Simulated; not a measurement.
# Au(111) with 4 layers of random Au-Ti, 2x2: scattering by chemical disorder, part 2 of 2

Wanted: resistance against the alloy's length, first Au(111) with 4 layers of random Au-Ti, 2x2.

unnamed code; plane-wave DFT, PBE, PAW files; ballistic transport by layer matching (Landauer), zero bias; PAW set soft_1.

So far. Step 2 (With 4 alloy layers): Over the solved energies the transmission per spin lies between 0.835 and 0.906, out of 3.21 channels of the lead on average (up to 3.21).

## 3. With 8 alloy layers

System of this step: Au(111) with 8 layers of random Au-Ti, 2x2. The cell holds 56 atoms: 32 Au and 24 Ti. Its edges and angles: a = 5.768 Å, b = 5.768 Å, c = 33.006 Å, α = 87.5°, β = 92.5°, γ = 120.0°. It derives from Au. Regions: lead, 24 atoms (24 Au); scattering region, 32 atoms (8 Au and 24 Ti). The structure is stacked along c, and the current runs across the ab planes.

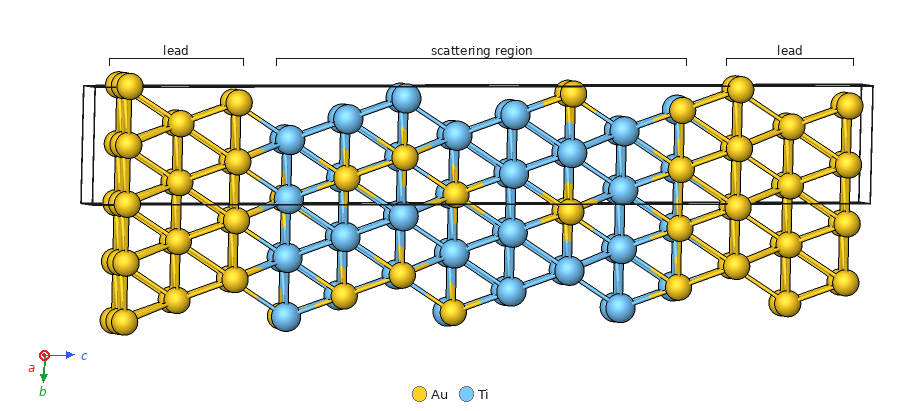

The cell of this step (gold yellow, titanium blue). 1×2×1 cells are drawn. Some periodic images of atoms are drawn too.

Input file input.yaml:

```yaml
crystal:
  lattice:
    - [5.7675164607, 0.0, 0.0]
    - [-2.8837582304, 4.9948157718, 0.0]
    - [-1.4418791152, 0.8324692953, 32.9641022945]
  atoms:
    - { symbol: Au, position: [0.005952381, 0.994047619, 0.0357142857] }
    - { symbol: Au, position: [0.005952381, 0.494047619, 0.0357142857] }
    - { symbol: Au, position: [0.505952381, 0.994047619, 0.0357142857] }
    - { symbol: Au, position: [0.505952381, 0.494047619, 0.0357142857] }
    - { symbol: Au, position: [0.1845238095, 0.3154761905, 0.1071428571] }
    - { symbol: Au, position: [0.1845238095, 0.8154761905, 0.1071428571] }
    - { symbol: Au, position: [0.6845238095, 0.3154761905, 0.1071428571] }
    - { symbol: Au, position: [0.6845238095, 0.8154761905, 0.1071428571] }
    - { symbol: Au, position: [0.3630952381, 0.1369047619, 0.1785714286] }
    - { symbol: Au, position: [0.3630952381, 0.6369047619, 0.1785714286] }
    - { symbol: Au, position: [0.8630952381, 0.1369047619, 0.1785714286] }
    - { symbol: Au, position: [0.8630952381, 0.6369047619, 0.1785714286] }
    - { symbol: Au, position: [0.0416666667, 0.9583333333, 0.25] }
    - { symbol: Ti, position: [0.0416666667, 0.4583333333, 0.25] }
    - { symbol: Ti, position: [0.5416666667, 0.9583333333, 0.25] }
    - { symbol: Ti, position: [0.5416666667, 0.4583333333, 0.25] }
    - { symbol: Ti, position: [0.2202380952, 0.2797619048, 0.3214285714] }
    - { symbol: Ti, position: [0.2202380952, 0.7797619048, 0.3214285714] }
    - { symbol: Ti, position: [0.7202380952, 0.2797619048, 0.3214285714] }
    - { symbol: Au, position: [0.7202380952, 0.7797619048, 0.3214285714] }
    - { symbol: Ti, position: [0.3988095238, 0.1011904762, 0.3928571429] }
    - { symbol: Ti, position: [0.3988095238, 0.6011904762, 0.3928571429] }
    - { symbol: Ti, position: [0.8988095238, 0.1011904762, 0.3928571429] }
    - { symbol: Au, position: [0.8988095238, 0.6011904762, 0.3928571429] }
    - { symbol: Ti, position: [0.0773809524, 0.9226190476, 0.4642857143] }
    - { symbol: Ti, position: [0.0773809524, 0.4226190476, 0.4642857143] }
    - { symbol: Au, position: [0.5773809524, 0.9226190476, 0.4642857143] }
    - { symbol: Ti, position: [0.5773809524, 0.4226190476, 0.4642857143] }
    - { symbol: Ti, position: [0.255952381, 0.244047619, 0.5357142857] }
    - { symbol: Ti, position: [0.255952381, 0.744047619, 0.5357142857] }
    - { symbol: Ti, position: [0.755952381, 0.244047619, 0.5357142857] }
    - { symbol: Ti, position: [0.755952381, 0.744047619, 0.5357142857] }
    - { symbol: Au, position: [0.4345238095, 0.0654761905, 0.6071428571] }
    - { symbol: Ti, position: [0.4345238095, 0.5654761905, 0.6071428571] }
    - { symbol: Au, position: [0.9345238095, 0.0654761905, 0.6071428571] }
    - { symbol: Ti, position: [0.9345238095, 0.5654761905, 0.6071428571] }
    - { symbol: Ti, position: [0.1130952381, 0.8869047619, 0.6785714286] }
    - { symbol: Ti, position: [0.1130952381, 0.3869047619, 0.6785714286] }
    - { symbol: Ti, position: [0.6130952381, 0.8869047619, 0.6785714286] }
    - { symbol: Ti, position: [0.6130952381, 0.3869047619, 0.6785714286] }
    - { symbol: Ti, position: [0.2916666667, 0.2083333333, 0.75] }
    - { symbol: Ti, position: [0.2916666667, 0.7083333333, 0.75] }
    - { symbol: Au, position: [0.7916666667, 0.2083333333, 0.75] }
    - { symbol: Au, position: [0.7916666667, 0.7083333333, 0.75] }
    - { symbol: Au, position: [0.4702380952, 0.0297619048, 0.8214285714] }
    - { symbol: Au, position: [0.4702380952, 0.5297619048, 0.8214285714] }
    - { symbol: Au, position: [0.9702380952, 0.0297619048, 0.8214285714] }
    - { symbol: Au, position: [0.9702380952, 0.5297619048, 0.8214285714] }
    - { symbol: Au, position: [0.1488095238, 0.8511904762, 0.8928571429] }
    - { symbol: Au, position: [0.1488095238, 0.3511904762, 0.8928571429] }
    - { symbol: Au, position: [0.6488095238, 0.8511904762, 0.8928571429] }
    - { symbol: Au, position: [0.6488095238, 0.3511904762, 0.8928571429] }
    - { symbol: Au, position: [0.3273809524, 0.1726190476, 0.9642857143] }
    - { symbol: Au, position: [0.3273809524, 0.6726190476, 0.9642857143] }
    - { symbol: Au, position: [0.8273809524, 0.1726190476, 0.9642857143] }
    - { symbol: Au, position: [0.8273809524, 0.6726190476, 0.9642857143] }
kpoints:
  mp_grid: { grid: [5, 5, 1] }
hamiltonian:
  xc: pbe
  pseudopotentials: { kind: paw, paw: { folder: soft_1 } }
scf:
  occupations: { method: fermi_dirac, width: 0.1 }
output:
  transmission:
    leads: [[0, 4]]
    kmesh: [10, 10]
    e_range: [-0.05, 0.05]
    de: 0.05
  write_potential: true
  write_density: true
  volumetric_format: npy
```

Launch:

```bash
$ dft run input.yaml --threads 4 --pin off --max-ram 15360MiB --backend cpu --events-out ev --progress --plain --runs-dir out
```

Numbers of over 12 decimals in the logs are rounded to 6 here.

The program printed:

```text
[...]
Crystal: 56 atoms, lattice volume = 949.619 Å³
Basis set: ecut = 420 eV, 18659 PW (Γ)
Bands: 538, of which v1, the nominal top of the filled ones, is band 448 counted from 1 (447 counted from 0)
Symmetry: 1 space group operations
[...]
k-points: 13 of 25 (time reversal used)
[...]
SCF iter   1: F=—  HF=-481498.618800 eV  |F-HF|=—  |Δ(HF+E_count)|=         —  Δρ=7.08e-1  dr2=1.48e5  ethr=3.10e-3  ⟨swp⟩=5.0  Hψ=20310  notcnv=0
[...]
SCF iter  15: F=-480837.342028 eV  HF=-480837.342028 eV  |F-HF|=6.87e-9  |Δ(HF+E_count)|=   1.16e-9  Δρ=3.38e-7  dr2=7.45e-9  ethr=1.12e-11  ⟨swp⟩=9.8  Hψ=22711  notcnv=0
SCF 1 converged in 15 iterations: F = -480837.342028 eV  dr2 = 7.45e-9
[...]
transmission: 230 of 2288 steps passed
transmission: 458 of 2288 steps passed
[...]
transmission: 2288 of 2288 steps passed
SCF converged after 15 iterations
Free energy (F): -480837.342028 eV
[...]
Internal energy: -480835.418510 eV  (E = F + TS)
E sigma→0 (E₀):  -480836.380269 eV
Entropy (-TS):   -1.923518 eV (-34.349 meV/atom)
Fermi energy:    17.758357 eV
[...]
--- Band table (eV; the first three rows and the last of 13) ---
  k-point 0: bands = [... 444 lower, 17.7646, 17.7982, 17.8157, 17.8928, 17.9164, 17.9465, 18.0902, 18.1168, ... 86 higher]
  k-point 1: bands = [... 444 lower, 17.7099, 17.7322, 17.7643, 17.8080, 17.8128, 17.8552, 17.8781, 17.9207, ... 86 higher]
  k-point 2: bands = [... 444 lower, 17.5998, 17.6363, 17.6593, 17.7342, 17.7577, 17.7659, 17.8065, 17.8639, ... 86 higher]
  k-point 12: bands = [... 444 lower, 17.6480, 17.6718, 17.7071, 17.7673, 17.8247, 17.8411, 17.8617, 17.8999, ... 86 higher]
--- Transmission ---
  basis      : 253 plane waves across, 44 finite elements along
  points     : 52, standing for a mesh of 10 x 10
[...]
channels       : 3.210000e0 a spin
[...]
junction   : crystal 0 to crystal 0, 0.70 to 31.31 Å
    transmission   : 7.634664e-1 a spin
[...]
```

Run time: 14 min. Hardware: 4 threads of Intel Xeon Platinum 8488C (Sapphire Rapids), shared host; peak memory 10 GiB; 55 min of CPU time.

Numbers from this step:

```
free energy                                   : -480837.3420 eV
energy at zero smearing                       : -480836.3803 eV
Fermi energy                                  : 17.76 eV
transmission per spin nearest the Fermi level : 0.7635
step of the lead's potential                  : 7.9 meV
```

Per spin. Transmission, zone mean against energy, zero at the Fermi level:

| energy (eV) | transmission, zone mean |
| --- | --- |
| -0.0500 | 0.773 |
| 0.0000 | 0.763 |
| 0.0500 | 0.807 |

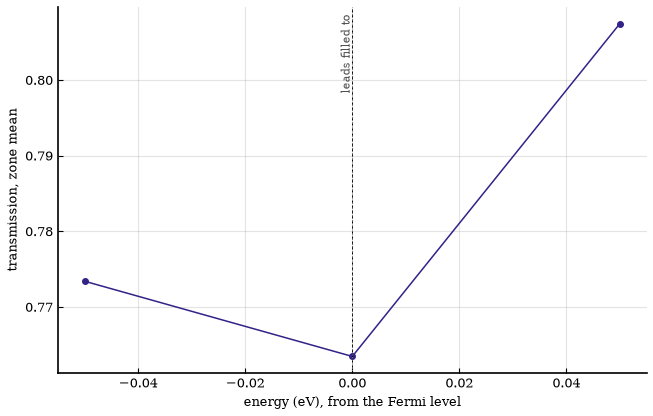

Transmission, zone mean, plotted against energy.

Over the solved energies the transmission per spin lies between 0.763 and 0.807, out of 3.21 channels of the lead on average (up to 3.21).

## 4. With 12 alloy layers

System of this step: Au(111) with 12 layers of random Au-Ti, 2x2. The cell holds 72 atoms: 36 Au and 36 Ti. Its edges and angles: a = 5.768 Å, b = 5.768 Å, c = 42.382 Å, α = 90.0°, β = 90.0°, γ = 120.0°. It derives from Au. Regions: lead, 24 atoms (24 Au); scattering region, 48 atoms (36 Ti and 12 Au). The structure is stacked along c, and the current runs across the ab planes.

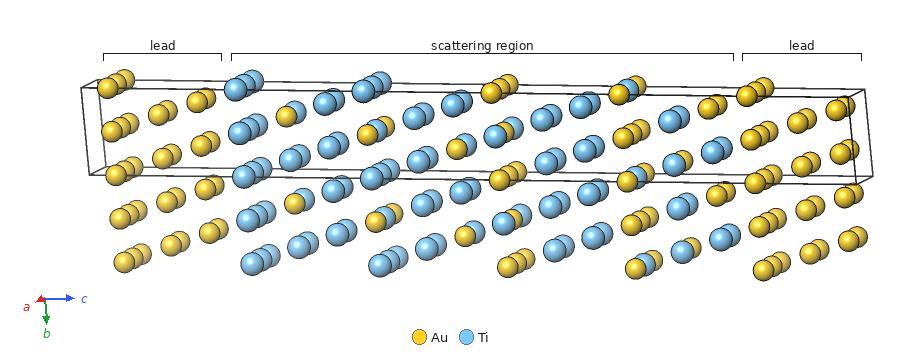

The cell of this step (gold yellow, titanium blue). 1×2×1 cells are drawn. Some periodic images of atoms are drawn too.

Input file input.yaml:

```yaml
crystal:
  lattice:
    - [5.7675164607, 0.0, 0.0]
    - [-2.8837582304, 4.9948157718, 0.0]
    - [0.0, 0.0, 42.3824172358]
  atoms:
    - { symbol: Au, position: [0.0, 0.0, 0.0277777778] }
    - { symbol: Au, position: [0.0, 0.5, 0.0277777778] }
    - { symbol: Au, position: [0.5, 0.0, 0.0277777778] }
    - { symbol: Au, position: [0.5, 0.5, 0.0277777778] }
    - { symbol: Au, position: [0.1666666667, 0.3333333333, 0.0833333333] }
    - { symbol: Au, position: [0.1666666667, 0.8333333333, 0.0833333333] }
    - { symbol: Au, position: [0.6666666667, 0.3333333333, 0.0833333333] }
    - { symbol: Au, position: [0.6666666667, 0.8333333333, 0.0833333333] }
    - { symbol: Au, position: [0.3333333333, 0.1666666667, 0.1388888889] }
    - { symbol: Au, position: [0.3333333333, 0.6666666667, 0.1388888889] }
    - { symbol: Au, position: [0.8333333333, 0.1666666667, 0.1388888889] }
    - { symbol: Au, position: [0.8333333333, 0.6666666667, 0.1388888889] }
    - { symbol: Ti, position: [0.0, 0.0, 0.1944444444] }
    - { symbol: Ti, position: [0.0, 0.5, 0.1944444444] }
    - { symbol: Ti, position: [0.5, 0.0, 0.1944444444] }
    - { symbol: Ti, position: [0.5, 0.5, 0.1944444444] }
    - { symbol: Ti, position: [0.1666666667, 0.3333333333, 0.25] }
    - { symbol: Ti, position: [0.1666666667, 0.8333333333, 0.25] }
    - { symbol: Au, position: [0.6666666667, 0.3333333333, 0.25] }
    - { symbol: Ti, position: [0.6666666667, 0.8333333333, 0.25] }
    - { symbol: Ti, position: [0.3333333333, 0.1666666667, 0.3055555556] }
    - { symbol: Ti, position: [0.3333333333, 0.6666666667, 0.3055555556] }
    - { symbol: Ti, position: [0.8333333333, 0.1666666667, 0.3055555556] }
    - { symbol: Ti, position: [0.8333333333, 0.6666666667, 0.3055555556] }
    - { symbol: Ti, position: [0.0, 0.0, 0.3611111111] }
    - { symbol: Au, position: [0.0, 0.5, 0.3611111111] }
    - { symbol: Ti, position: [0.5, 0.0, 0.3611111111] }
    - { symbol: Ti, position: [0.5, 0.5, 0.3611111111] }
    - { symbol: Ti, position: [0.1666666667, 0.3333333333, 0.4166666667] }
    - { symbol: Ti, position: [0.1666666667, 0.8333333333, 0.4166666667] }
    - { symbol: Ti, position: [0.6666666667, 0.3333333333, 0.4166666667] }
    - { symbol: Ti, position: [0.6666666667, 0.8333333333, 0.4166666667] }
    - { symbol: Ti, position: [0.3333333333, 0.1666666667, 0.4722222222] }
    - { symbol: Ti, position: [0.3333333333, 0.6666666667, 0.4722222222] }
    - { symbol: Ti, position: [0.8333333333, 0.1666666667, 0.4722222222] }
    - { symbol: Au, position: [0.8333333333, 0.6666666667, 0.4722222222] }
    - { symbol: Au, position: [0.0, 0.0, 0.5277777778] }
    - { symbol: Ti, position: [0.0, 0.5, 0.5277777778] }
    - { symbol: Au, position: [0.5, 0.0, 0.5277777778] }
    - { symbol: Au, position: [0.5, 0.5, 0.5277777778] }
    - { symbol: Ti, position: [0.1666666667, 0.3333333333, 0.5833333333] }
    - { symbol: Ti, position: [0.1666666667, 0.8333333333, 0.5833333333] }
    - { symbol: Ti, position: [0.6666666667, 0.3333333333, 0.5833333333] }
    - { symbol: Ti, position: [0.6666666667, 0.8333333333, 0.5833333333] }
    - { symbol: Ti, position: [0.3333333333, 0.1666666667, 0.6388888889] }
    - { symbol: Ti, position: [0.3333333333, 0.6666666667, 0.6388888889] }
    - { symbol: Ti, position: [0.8333333333, 0.1666666667, 0.6388888889] }
    - { symbol: Ti, position: [0.8333333333, 0.6666666667, 0.6388888889] }
    - { symbol: Au, position: [0.0, 0.0, 0.6944444444] }
    - { symbol: Au, position: [0.0, 0.5, 0.6944444444] }
    - { symbol: Ti, position: [0.5, 0.0, 0.6944444444] }
    - { symbol: Au, position: [0.5, 0.5, 0.6944444444] }
    - { symbol: Ti, position: [0.1666666667, 0.3333333333, 0.75] }
    - { symbol: Au, position: [0.1666666667, 0.8333333333, 0.75] }
    - { symbol: Ti, position: [0.6666666667, 0.3333333333, 0.75] }
    - { symbol: Ti, position: [0.6666666667, 0.8333333333, 0.75] }
    - { symbol: Au, position: [0.3333333333, 0.1666666667, 0.8055555556] }
    - { symbol: Ti, position: [0.3333333333, 0.6666666667, 0.8055555556] }
    - { symbol: Au, position: [0.8333333333, 0.1666666667, 0.8055555556] }
    - { symbol: Ti, position: [0.8333333333, 0.6666666667, 0.8055555556] }
    - { symbol: Au, position: [0.0, 0.0, 0.8611111111] }
    - { symbol: Au, position: [0.0, 0.5, 0.8611111111] }
    - { symbol: Au, position: [0.5, 0.0, 0.8611111111] }
    - { symbol: Au, position: [0.5, 0.5, 0.8611111111] }
    - { symbol: Au, position: [0.1666666667, 0.3333333333, 0.9166666667] }
    - { symbol: Au, position: [0.1666666667, 0.8333333333, 0.9166666667] }
    - { symbol: Au, position: [0.6666666667, 0.3333333333, 0.9166666667] }
    - { symbol: Au, position: [0.6666666667, 0.8333333333, 0.9166666667] }
    - { symbol: Au, position: [0.3333333333, 0.1666666667, 0.9722222222] }
    - { symbol: Au, position: [0.3333333333, 0.6666666667, 0.9722222222] }
    - { symbol: Au, position: [0.8333333333, 0.1666666667, 0.9722222222] }
    - { symbol: Au, position: [0.8333333333, 0.6666666667, 0.9722222222] }
kpoints:
  mp_grid: { grid: [5, 5, 1] }
hamiltonian:
  xc: pbe
  pseudopotentials: { kind: paw, paw: { folder: soft_1 } }
scf:
  occupations: { method: fermi_dirac, width: 0.1 }
output:
  transmission:
    leads: [[0, 4]]
    kmesh: [10, 10]
    e_range: [-0.05, 0.05]
    de: 0.05
  write_potential: true
  write_density: true
  volumetric_format: npy
```

The program printed:

```text
[...]
Crystal: 72 atoms, lattice volume = 1220.939 Å³
Basis set: ecut = 420 eV, 23937 PW (Γ)
Bands: 670, of which v1, the nominal top of the filled ones, is band 558 counted from 1 (557 counted from 0)
Symmetry: 1 space group operations
[...]
k-points: 13 of 25 (time reversal used)
[...]
SCF iter   1: F=—  HF=-564418.593313 eV  |F-HF|=—  |Δ(HF+E_count)|=         —  Δρ=7.48e-1  dr2=2.38e5  ethr=3.10e-3  ⟨swp⟩=4.8  Hψ=25666  notcnv=0
[...]
SCF iter  16: F=-563440.172080 eV  HF=-563440.172081 eV  |F-HF|=1.08e-8  |Δ(HF+E_count)|=   1.75e-9  Δρ=3.08e-7  dr2=1.10e-8  ethr=8.96e-12  ⟨swp⟩=9.3  Hψ=29823  notcnv=0
SCF 1 converged in 16 iterations: F = -563440.172080 eV  dr2 = 1.10e-8
[...]
transmission: 278 of 2756 steps passed
transmission: 552 of 2756 steps passed
[...]
transmission: 2756 of 2756 steps passed
SCF converged after 16 iterations
Free energy (F): -563440.172080 eV
[...]
Internal energy: -563437.472909 eV  (E = F + TS)
E sigma→0 (E₀):  -563438.822495 eV
Entropy (-TS):   -2.699172 eV (-37.488 meV/atom)
Fermi energy:    17.260123 eV
[...]
--- Band table (eV; the first three rows and the last of 13) ---
  k-point 0: bands = [... 554 lower, 17.3782, 17.3891, 17.4096, 17.4284, 17.5089, 17.5156, 17.5363, 17.5412, ... 108 higher]
  k-point 1: bands = [... 554 lower, 17.2449, 17.2760, 17.2954, 17.3083, 17.3379, 17.3524, 17.3830, 17.3985, ... 108 higher]
  k-point 2: bands = [... 554 lower, 17.0967, 17.1236, 17.1362, 17.1674, 17.1877, 17.2188, 17.2384, 17.2724, ... 108 higher]
  k-point 12: bands = [... 554 lower, 17.2330, 17.2525, 17.3011, 17.3271, 17.3405, 17.3560, 17.3743, 17.3917, ... 108 higher]
--- Transmission ---
  basis      : 253 plane waves across, 53 finite elements along
  points     : 52, standing for a mesh of 10 x 10
[...]
channels       : 3.210000e0 a spin
[...]
junction   : crystal 0 to crystal 0, 0.70 to 40.73 Å
    transmission   : 5.002121e-1 a spin
[...]
```

Elapsed: 25 min, on 4 threads; peak memory 8.4 GiB; 1.5 h of CPU time.

Numbers from this step:

```yaml
free_energy: -563440.1721 eV
energy_at_zero_smearing: -563438.8225 eV
fermi_energy: 17.26 eV
transmission_per_spin_nearest_the_fermi_level: 0.5002
step_of_the_lead_s_potential: 8.9 meV
```

Per spin. The transmission, zone mean by energy, zero at the Fermi level:

```
energy (eV)  transmission, zone mean
    -0.0500                    0.511
     0.0000                    0.500
     0.0500                    0.557
```

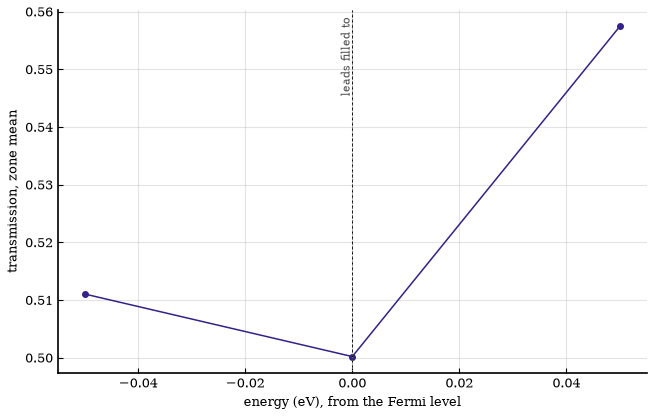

Transmission, zone mean, plotted against energy.

Over the solved energies the transmission per spin lies between 0.500 and 0.557, out of 3.21 channels of the lead on average (up to 3.21).

## 5. The fit

This step: plane-wave DFT, PBE, PAW files; ballistic transport by layer matching (Landauer), zero bias; residual resistivity from the slope of the area resistance, atoms on the host's lattice; PAW set soft_1.

This step gave:

```
resistivity           : 150.0 µΩ cm
intercept             : 1.402 fΩ m²
scatter about the fit : 0.4431 fΩ m²
```

Resistance, by row:

| run | length (Å) | T | channels N | RA (fΩ m²) |
| --- | --- | --- | --- | --- |
| n4 | 9.418 | 0.8676 | 3.21 | 3.127 |
| n8 | 18.84 | 0.7814 | 3.21 | 3.6 |
| n12 | 28.25 | 0.5229 | 3.21 | 5.952 |

Area resistance against length of the alloy:

| length of the alloy (Å) | area resistance (fΩ m²) |
| --- | --- |
| 9.42 | 3.13 |
| 18.84 | 3.60 |
| 28.25 | 5.95 |

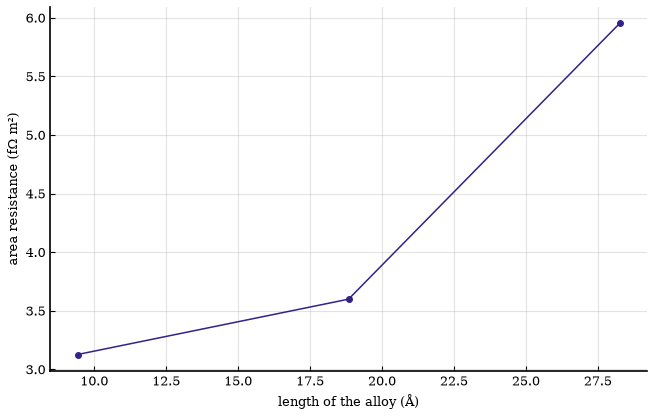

Area resistance against length of the alloy.

The area resistance goes from 3.1 to 6.0 fΩ m² between 9.4 and 28.3 Å, a slope of 150 µΩ cm.

By hand from the end points: (5.952 − 3.127) fΩ m² / (28.25 − 9.42) Å = 150 µΩ cm, since 1 fΩ m² per Å is 1000 µΩ cm.

## 6. What came out

- resistivity from the slope: 150 µΩ cm
- area resistance over 9.42 Å: 3.13 fΩ m²
- area resistance over 18.8 Å: 3.60 fΩ m²
- area resistance over 28.3 Å: 5.95 fΩ m²

What this shows: The slope gives 150 µΩ cm. The points scatter by 0.44 fΩ m² about the line, with one random draw a length in a 2x2 cell, so the slope is a rough value. Read with a model of isotropic scattering on a spherical Fermi surface and the lead's 0.86×10¹⁵ S/m², this slope means a mean free path near 5.8 Å (a rough figure, since the alloy's own channel count differs); over these lengths the model's slope is within 3 % of its bulk resistivity, though a free path of a few ångströms strains the picture. The atoms sit on the host's lattice, so scattering by size misfit is left out. With 75 % of Ti, whose own structure is another, this is a hypothetical phase. Spin-orbit coupling is left out, which matters for Au.

[Logs are printed without paths, hosts, clocks, repeated set-up lines and the standing remarks that a program may print on its own settings, such as how far it seeks lower states.]

[Hosts, paths, dates, database ids (printed as entryN), source tags and the programs' standing remarks are cut or masked in the printed files.]
